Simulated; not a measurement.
Po⁺ (Z = 84, 83 electrons) in the configuration [Xe] 4f14 5d10 6s2 6p3 (open shells shared over both j by 2j + 1). Computed with the in-house radial solver: Dirac Kohn-Sham, PBE, spin-unpolarised, spherical densities, point nucleus.

Wanted: the radial probability densities P² (large components) of 5p3/2, 6p1/2 and 6s.

5p3/2: outer maximum at 0.862 bohr, ⟨r⟩ = 0.947 bohr, 3 nodes, eigenvalue −107.4 eV; 6s: outer maximum at 1.78 bohr, ⟨r⟩ = 2.02 bohr, 5 nodes, eigenvalue −24.9 eV; 6p1/2: outer maximum at 2.06 bohr, ⟨r⟩ = 2.41 bohr, 4 nodes, eigenvalue −15.0 eV.

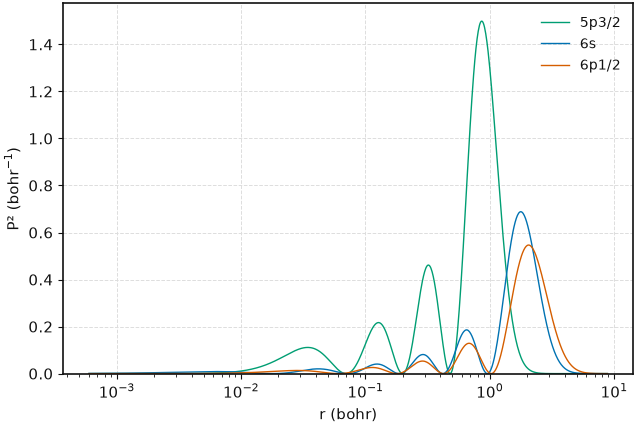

The run behind this needed 0.18 s of wall time on one thread of Arm Neoverse V2. The host was shared with other jobs.
